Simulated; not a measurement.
## Nudged elastic band of CH3FNSi (charge −1)

The run: nudged elastic band of CH3FNSi, charge −1, SMILES N=C[SiH-]F. Method and program: RKS B3LYP-D4/STO-3G.

It belongs to a series of runs on one base structure; here: band between the two ends. Figures and captions count atoms from 1; the log counts them from 0 in places.

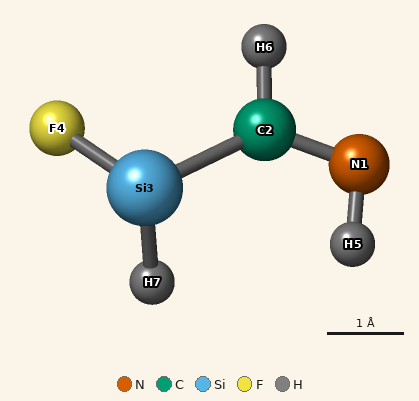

**Figure 1.** The structure as given in the input (ball-and-stick view, seen at a tilt; atoms are numbered from 1 in the order of the input).

## Input file
```yaml
crystal:
  periodic: [false, false, false]
  atoms:
    - { symbol: "N", position_ang: [0.782237, 0.731576, -1.385031] }
    - { symbol: C, position_ang: [-0.034162, 0.637221, -0.32686] }
    - { symbol: Si, position_ang: [0.054566, -0.456487, 1.258472] }
    - { symbol: F, position_ang: [-1.621468, -0.543445, 1.601475] }
    - { symbol: H, position_ang: [1.416502, -0.14828, -1.310558] }
    - { symbol: H, position_ang: [-0.72648, 1.52189, -0.308058] }
    - { symbol: H, position_ang: [0.128816, -1.742475, 0.47056] }
total_charge: -1
basis:
  gaussian: { orbitals: STO-3G }
hamiltonian:
  xc: b3lyp
  dispersion: d4
neb:
  order_check: false
  images: 9
  f_tol: 0.05
  max_iterations: 60
  final_atoms:
    - { symbol: "N", position_ang: [0.89519923, 0.80040193, -1.27303586] }
    - { symbol: C, position_ang: [-0.06744016, 0.6182846, -0.35909506] }
    - { symbol: Si, position_ang: [-0.80879278, -0.98614915, 0.41033125] }
    - { symbol: F, position_ang: [-1.29422146, -0.34455311, 1.92230987] }
    - { symbol: H, position_ang: [1.39197203, -0.16493905, -1.33081371] }
    - { symbol: H, position_ang: [-0.65459349, 1.56850189, -0.23873464] }
    - { symbol: H, position_ang: [0.53788763, -1.49154712, 0.86903815] }
  initial_path:
    images:
      - { positions_ang: [[0.782237, 0.731576, -1.385031], [-0.034162, 0.637221, -0.32686], [0.054566, -0.456487, 1.258472], [-1.621468, -0.543445, 1.601475], [1.416502, -0.14828, -1.310558], [-0.72648, 1.52189, -0.308058], [0.128816, -1.742475, 0.47056]] }
      - { positions_ang: [[0.80616299, 0.74579515, -1.34738922], [-0.05770428, 0.62662582, -0.35465433], [-0.03594417, -0.50974619, 1.16726826], [-1.59110993, -0.47042702, 1.68347423], [1.43024461, -0.12743292, -1.29761981], [-0.73454018, 1.51632671, -0.31993357], [0.18290197, -1.78114154, 0.46885445]] }
      - { positions_ang: [[0.83008897, 0.76001429, -1.30974745], [-0.08124655, 0.61603065, -0.38244866], [-0.12645435, -0.56300539, 1.07606451], [-1.56075187, -0.39740904, 1.76547346], [1.44398721, -0.10658584, -1.28468163], [-0.74260036, 1.51076341, -0.33180914], [0.23698794, -1.81980809, 0.4671489]] }
      - { positions_ang: [[0.85401496, 0.77423344, -1.27210567], [-0.10478883, 0.60543547, -0.41024299], [-0.21696452, -0.61626458, 0.98486077], [-1.5303938, -0.32439106, 1.8474727], [1.45772982, -0.08573876, -1.27174344], [-0.75066054, 1.50520012, -0.34368472], [0.2910739, -1.85847463, 0.46544335]] }
      - { positions_ang: [[0.87794095, 0.78845258, -1.23446389], [-0.1283311, 0.5948403, -0.43803732], [-0.30747469, -0.66952378, 0.89365703], [-1.50003573, -0.25137308, 1.92947193], [1.47147242, -0.06489168, -1.25880526], [-0.75872071, 1.49963683, -0.35556029], [0.34515987, -1.89714117, 0.4637378]] }
      - { positions_ang: [[0.90186693, 0.80267173, -1.19682212], [-0.15187338, 0.58424512, -0.46583165], [-0.39798487, -0.72278297, 0.80245328], [-1.46967766, -0.1783551, 2.01147116], [1.48521503, -0.0440446, -1.24586707], [-0.76678089, 1.49407353, -0.36743586], [0.39924584, -1.93580772, 0.46203225]] }
      - { positions_ang: [[0.90053339, 0.80221777, -1.21206487], [-0.13498673, 0.59105302, -0.44448433], [-0.48014645, -0.77545621, 0.72402888], [-1.43458642, -0.2115947, 1.9936389], [1.46656643, -0.06822349, -1.2628564], [-0.74434341, 1.50895921, -0.34169562], [0.4269742, -1.8469556, 0.54343343]] }
      - { positions_ang: [[0.89919985, 0.80176381, -1.22730762], [-0.11810009, 0.59786091, -0.42313701], [-0.56230803, -0.82812944, 0.64560447], [-1.39949518, -0.2448343, 1.97580664], [1.44791783, -0.09240238, -1.27984573], [-0.72190593, 1.52384488, -0.31595537], [0.45470256, -1.75810348, 0.62483461]] }
      - { positions_ang: [[0.89786631, 0.80130985, -1.24255036], [-0.10121345, 0.60466881, -0.4017897], [-0.64446961, -0.88080268, 0.56718007], [-1.36440394, -0.2780739, 1.95797439], [1.42926923, -0.11658127, -1.29683506], [-0.69946845, 1.53873055, -0.29021513], [0.48243092, -1.66925136, 0.70623579]] }
      - { positions_ang: [[0.89653277, 0.80085589, -1.25779311], [-0.08432681, 0.61147671, -0.38044238], [-0.72663119, -0.93347591, 0.48875566], [-1.3293127, -0.3113135, 1.94014213], [1.41062063, -0.14076016, -1.31382439], [-0.67703097, 1.55361622, -0.26447489], [0.51015927, -1.58039924, 0.78763697]] }
      - { positions_ang: [[0.89519923, 0.80040193, -1.27303586], [-0.06744016, 0.6182846, -0.35909506], [-0.80879278, -0.98614915, 0.41033125], [-1.29422146, -0.34455311, 1.92230987], [1.39197203, -0.16493905, -1.33081371], [-0.65459349, 1.56850189, -0.23873464], [0.53788763, -1.49154712, 0.86903815]] }
```

Run on 1 thread of Intel Xeon @ 2.70GHz, 189 GiB of memory available, shared host.

Launch command:
```bash
dft run input.yaml --threads 1 --pin off --max-ram 2048MiB --backend cpu --events-out ev --progress --plain --runs-dir out
```

## What the program printed
```
Engine: dft, x86_64-unknown-linux-gnu
Functional definition: B3LYP
  parameter a0 = 0.2
  parameter ax = 0.72
  parameter ac = 0.81
  exchange = (1 - a0 - ax)*slater_x + ax*b88_x + a0*exact_x
  correlation = (1 - ac)*vwn_rpa_c + ac*lyp_c
383 factors; integrals over basis functions are off by at most 6.2e-6 eV
mean field evaluation 1: about -13000.7746 eV, gradient 1.9e1 eV
mean field evaluation 2: about -12997.8917 eV, gradient 3.8e1 eV
mean field evaluation 4: about -13001.9976 eV, gradient 1.1e0 eV
mean field evaluation 8: about -13001.9691 eV, gradient 1.1e-2 eV
mean field -13001.96908487 eV, -477.8135508178 hartree, gradient 6.4e-5 eV, S^2 0.000000; 0 other end points of the search recorded, 0 dependent functions left out
the calculation of the forces begins
reference -13001.96923115 eV, -477.8135561933 hartree; 20, 20 occupied and 7, 7 virtual orbitals, 383 factors
383 factors; integrals over basis functions are off by at most 1.2e-5 eV
mean field evaluation 16: about -13001.9576 eV, gradient 3.3e0 eV
mean field -13001.96907647 eV, -477.8135505090 hartree, gradient 6.4e-5 eV, S^2 0.000000; 0 other end points of the search recorded, 0 dependent functions left out
[... from here on the field's lines of each further geometry are left out, up to the last ...]
NEB iter   1: max|band force component| = 4.636e0 eV/Å  barrier→ = 3.0377 eV  barrier← = 3.0377 eV  Δτ_max = 0.1904 Å  (248 SCF iters)
NEB iter   2: max|band force component| = 2.040e0 eV/Å  barrier→ = 2.1263 eV  barrier← = 2.1263 eV  Δτ_max = 0.2000 Å  (284 SCF iters)
NEB iter   3: max|band force component| = 1.868e0 eV/Å  barrier→ = 1.9625 eV  barrier← = 1.9626 eV  Δτ_max = 0.1014 Å  (270 SCF iters)
NEB iter   4: max|band force component| = 7.470e-1 eV/Å  barrier→ = 1.9871 eV  barrier← = 1.9871 eV  Δτ_max = 0.0371 Å  (249 SCF iters)
NEB iter   5: max|band force component| = 6.093e-1 eV/Å  barrier→ = 1.9741 eV  barrier← = 1.9741 eV  Δτ_max = 0.0453 Å  (244 SCF iters)
NEB iter   6: max|band force component| = 3.224e-1 eV/Å  barrier→ = 1.9615 eV  barrier← = 1.9615 eV  CI = image 5  Δτ_max = 0.0223 Å  (246 SCF iters)
NEB iter   7: max|band force component| = 1.138e-1 eV/Å  barrier→ = 1.9584 eV  barrier← = 1.9584 eV  CI = image 5  Δτ_max = 0.0105 Å  (257 SCF iters)
NEB iter   8: max|band force component| = 7.240e-2 eV/Å  barrier→ = 1.9578 eV  barrier← = 1.9579 eV  CI = image 5  Δτ_max = 0.0108 Å  (206 SCF iters)
the calculation of the forces begins
reference -13001.92581570 eV, -477.8119607053 hartree; 20, 20 occupied and 7, 7 virtual orbitals, 383 factors
383 factors; integrals over basis functions are off by at most 9.1e-6 eV
mean field evaluation 800: about -13000.0072 eV, gradient 3.1e0 eV
mean field -13000.01607737 eV, -477.7417791160 hartree, gradient 2.5e-5 eV, S^2 0.000000; 1 other end points of the search recorded, 0 dependent functions left out
the calculation of the forces begins
reference -13000.01622499 eV, -477.7417845409 hartree; 20, 20 occupied and 7, 7 virtual orbitals, 383 factors
NEB iter   9: max|band force component| = 4.046e-2 eV/Å  barrier→ = 1.9574 eV  barrier← = 1.9574 eV  CI = image 5  Δτ_max = 0.0000 Å  (461 SCF iters)
```

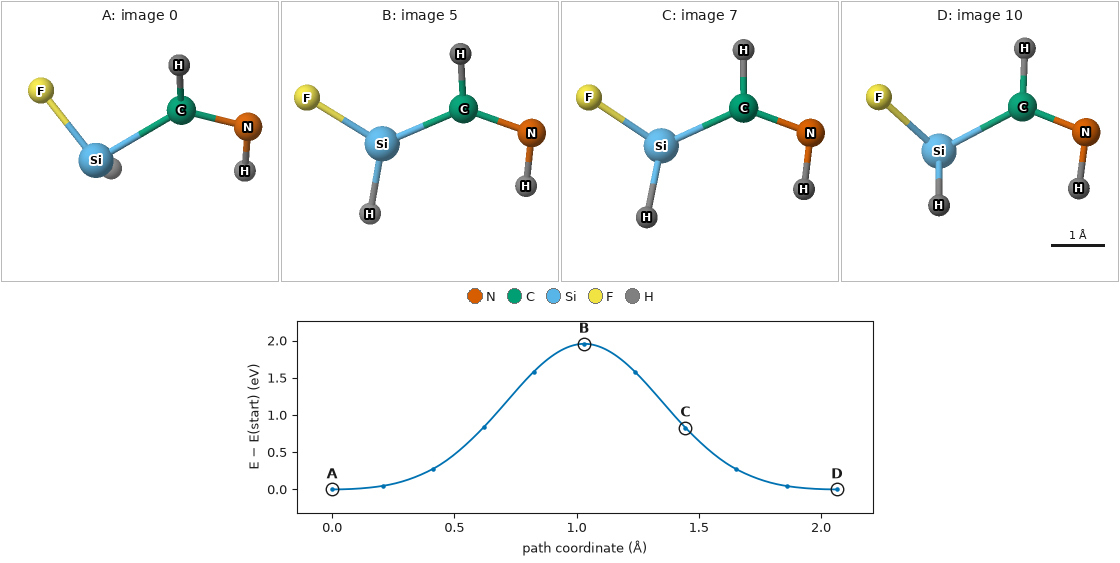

**Figure 2.** Images of the last band (counted from 0; ball-and-stick, seen on its broad side) above the energy along the path; the line is a cubic interpolation that uses the forces. The highest image is number 5, 1.957 eV above the start and 1.957 eV above the end (the climbing image); start and end have the same energy. The path is 2.07 Å long. The band converged in 9 iterations.

```
Total energy: -13000.25835587 eV, -477.7506826867 hartree
Atom 0 at     0.889299     0.849959    -1.420122 Å, force    -0.004163     0.004875     0.002320 eV/Å
Atom 1 at    -0.019654     0.668806    -0.386113 Å, force    -0.002696    -0.005745    -0.015633 eV/Å
Atom 2 at    -0.368300    -0.613841     0.749170 Å, force     0.021449    -0.036649     0.004516 eV/Å
Atom 3 at    -1.595920    -0.495395     1.915572 Å, force    -0.012121     0.017859     0.004322 eV/Å
Atom 4 at     1.448228    -0.083639    -1.420220 Å, force     0.006371     0.003362    -0.000615 eV/Å
Atom 5 at    -0.679608     1.553994    -0.259631 Å, force    -0.004884     0.012740     0.005770 eV/Å
Atom 6 at     0.325967    -1.879885     0.821344 Å, force    -0.003956     0.003558    -0.000681 eV/Å
Dipole moment:    -0.412326    -0.411465     0.668411 e Å
this run last wrote the band of iteration 9 to [file]
```

## The last band as extended XYZ (Å, eV, eV/Å)
```
7
Properties=species:S:1:pos:R:3:forces:R:3 image=0 energy=-13002.21563
N     0.7822    0.7316   -1.3850   -0.0033   0.0018  -0.0037
C    -0.0342    0.6372   -0.3269    0.0033   0.0009  -0.0034
Si    0.0546   -0.4565    1.2585   -0.0132  -0.0008  -0.0037
F    -1.6215   -0.5434    1.6015    0.0092  -0.0007  -0.0017
H     1.4165   -0.1483   -1.3106   -0.0001  -0.0018   0.0038
H    -0.7265    1.5219   -0.3081    0.0029  -0.0037   0.0058
H     0.1288   -1.7425    0.4706    0.0012   0.0044   0.0029
7
Properties=species:S:1:pos:R:3:forces:R:3 image=1 energy=-13002.16849
N     0.8225    0.7951   -1.3862   -0.1434  -0.1001  -0.0129
C    -0.0469    0.6155   -0.3747    0.0739  -0.0015   0.1212
Si    0.0134   -0.4599    1.2198    0.1969   0.0057   0.2924
F    -1.6438   -0.5515    1.6374    0.0468   0.0227  -0.2200
H     1.4345   -0.1034   -1.3873   -0.0095  -0.0387   0.0752
H    -0.6958    1.5296   -0.2917   -0.0698  -0.0552  -0.0477
H     0.1162   -1.8254    0.5827   -0.0950   0.1670  -0.2083
7
Properties=species:S:1:pos:R:3:forces:R:3 image=2 energy=-13001.93845
N     0.8689    0.8381   -1.3788   -0.2787  -0.1542   0.0575
C    -0.0729    0.6136   -0.4279   -0.0088  -0.1249   0.0636
Si   -0.0580   -0.4686    1.1223    0.9059   0.2843   1.1793
F    -1.6577   -0.5592    1.7196    0.0027  -0.1334  -0.6844
H     1.4374   -0.0891   -1.4165   -0.0464  -0.0277   0.0222
H    -0.6726    1.5516   -0.2781   -0.0864  -0.0751  -0.1603
H     0.1549   -1.8865    0.6594   -0.4884   0.2310  -0.4779
7
Properties=species:S:1:pos:R:3:forces:R:3 image=3 energy=-13001.38170
N     0.8933    0.8540   -1.3871   -0.1994  -0.0771   0.2175
C    -0.0727    0.6273   -0.4396   -0.4048  -0.3562  -0.4568
Si   -0.1534   -0.4996    0.9935    1.8547   0.9037   2.2260
F    -1.6554   -0.5430    1.8019   -0.2860  -0.3425  -0.9801
H     1.4409   -0.0867   -1.4234   -0.1066  -0.0305  -0.0713
H    -0.6680    1.5582   -0.2620   -0.0269  -0.0436  -0.1591
H     0.2152   -1.9102    0.7168   -0.8309  -0.0538  -0.7763
7
Properties=species:S:1:pos:R:3:forces:R:3 image=4 energy=-13000.63091
N     0.8973    0.8549   -1.4046    0.0023   0.0171   0.1596
C    -0.0510    0.6473   -0.4177   -0.5559  -0.3623  -0.5857
Si   -0.2585   -0.5505    0.8663    1.8191   1.0176   1.9255
F    -1.6322   -0.5199    1.8658   -0.4785  -0.3261  -0.6889
H     1.4447   -0.0857   -1.4230   -0.0937  -0.0448  -0.0893
H    -0.6731    1.5570   -0.2571   -0.0125  -0.0188  -0.0533
H     0.2728   -1.9031    0.7702   -0.6808  -0.2827  -0.6679
7
Properties=species:S:1:pos:R:3:forces:R:3 image=5 energy=-13000.25821
N     0.8893    0.8500   -1.4201   -0.0042   0.0049   0.0023
C    -0.0197    0.6688   -0.3861   -0.0027  -0.0057  -0.0156
Si   -0.3683   -0.6138    0.7492    0.0214  -0.0366   0.0045
F    -1.5959   -0.4954    1.9156   -0.0121   0.0179   0.0043
H     1.4482   -0.0836   -1.4202    0.0064   0.0034  -0.0006
H    -0.6796    1.5540   -0.2596   -0.0049   0.0127   0.0058
H     0.3260   -1.8799    0.8213   -0.0040   0.0036  -0.0007
7
Properties=species:S:1:pos:R:3:forces:R:3 image=6 energy=-13000.63130
N     0.8727    0.8410   -1.4280   -0.1373  -0.0603   0.0024
C     0.0127    0.6865   -0.3546    0.5852   0.2977   0.5575
Si   -0.4825   -0.6870    0.6436   -1.8936  -1.2112  -1.7379
F    -1.5446   -0.4682    1.9519    0.6851   0.3762   0.4570
H     1.4501   -0.0816   -1.4175    0.0907   0.0673   0.0964
H    -0.6841    1.5505   -0.2667    0.0552   0.0363   0.0160
H     0.3757   -1.8412    0.8713    0.6147   0.4941   0.6087
7
Properties=species:S:1:pos:R:3:forces:R:3 image=7 energy=-13001.38396
N     0.8554    0.8327   -1.4226   -0.1622  -0.0361   0.2123
C     0.0361    0.6945   -0.3317    0.4856   0.1415   0.4703
Si   -0.5987   -0.7730    0.5514   -2.0770  -1.4483  -1.6707
F    -1.4810   -0.4391    1.9732    0.9618   0.4158   0.2585
H     1.4510   -0.0788   -1.4136    0.0641   0.0699   0.1072
H    -0.6837    1.5495   -0.2751    0.1571   0.0748   0.0192
H     0.4209   -1.7858    0.9185    0.5705   0.7825   0.6031
7
Properties=species:S:1:pos:R:3:forces:R:3 image=8 energy=-13001.94050
N     0.8502    0.8287   -1.3950    0.0036   0.0330   0.3062
C     0.0297    0.6773   -0.3252    0.0036  -0.1475   0.0860
Si   -0.7058   -0.8694    0.4785   -1.0182  -0.8530  -0.6942
F    -1.4044   -0.4058    1.9695    0.6501   0.2524  -0.0620
H     1.4489   -0.0801   -1.4062   -0.0203  -0.0060   0.0673
H    -0.6731    1.5524   -0.2758    0.1630   0.0713   0.0829
H     0.4545   -1.7032    0.9542    0.2182   0.6497   0.2139
7
Properties=species:S:1:pos:R:3:forces:R:3 image=9 energy=-13002.16947
N     0.8692    0.8252   -1.3389    0.0541   0.0070   0.1728
C    -0.0141    0.6364   -0.3415   -0.1004  -0.1081  -0.0429
Si   -0.7791   -0.9514    0.4341   -0.2011  -0.2347  -0.1177
F    -1.3362   -0.3630    1.9414    0.1782   0.1031  -0.0833
H     1.4297   -0.1052   -1.3906   -0.0484  -0.0511   0.0363
H    -0.6566    1.5548   -0.2521    0.0575   0.0105   0.0810
H     0.4871   -1.5967    0.9476    0.0601   0.2735  -0.0462
7
Properties=species:S:1:pos:R:3:forces:R:3 image=10 energy=-13002.21565
N     0.8952    0.8004   -1.2730    0.0003   0.0000  -0.0014
C    -0.0674    0.6183   -0.3591   -0.0018   0.0028   0.0035
Si   -0.8088   -0.9861    0.4103   -0.0009  -0.0005  -0.0019
F    -1.2942   -0.3446    1.9223    0.0027  -0.0003  -0.0018
H     1.3920   -0.1649   -1.3308    0.0003  -0.0010   0.0002
H    -0.6546    1.5685   -0.2387    0.0007  -0.0029   0.0001
H     0.5379   -1.4915    0.8690   -0.0014   0.0019   0.0012
```

## Summary

| quantity | value |
| --- | --- |
| outcome | converged |
| highest image above the start | 1.957 eV |
| highest image above the end | 1.957 eV |
| wall time | 99 s |
| peak memory | 0.1 GiB |

## Remarks

Whether the highest image is a saddle point, and of what order, was not checked.
